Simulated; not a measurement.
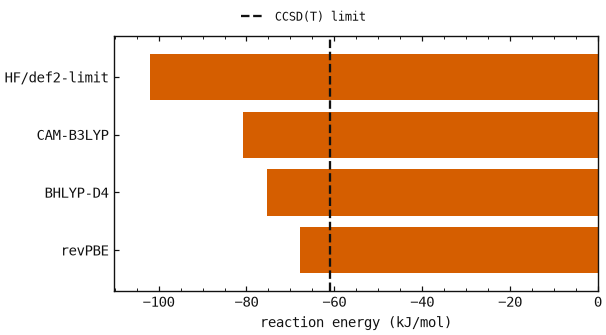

Electronic reaction energy of C₂H₅FTe (CC(F)[TeH]) + H₂ ([H][H]) → C₂H₅F (CCF) + H₂Te ([TeH2]) (SMILES in brackets) at several levels (functionals in def2-TZVPP unless a basis is named), isolated molecules at PBE0-D4 triple-zeta geometries, minima by their frequencies, no zero-point or thermal terms. The line is frozen-core CCSD(T) at the basis limit (MP2 extrapolated from triple and quadruple zeta, plus CCSD(T) less MP2 in a smaller set). No dispersion term is added to CAM-B3LYP and revPBE. Core potentials past Kr. The limit lies 6.7 kJ/mol from CCSD(T)/def2-TZVPP, so the line itself is uncertain by a part of that.

> What range do the values span, the line included?

From −102.0 kJ/mol (HF/def2-limit) to −60.9 kJ/mol (CCSD(T) limit).

> Which level comes closest to the line (CCSD(T) limit), and which misses most?

Closest revPBE (−67.8 kJ/mol), against −60.9 kJ/mol; farthest HF/def2-limit (−102.0 kJ/mol).

Caveats: outer-core shells are correlated without core-valence functions, which makes the correlated values less sure; spin-orbit coupling is left out, and with Te it can shift these values.
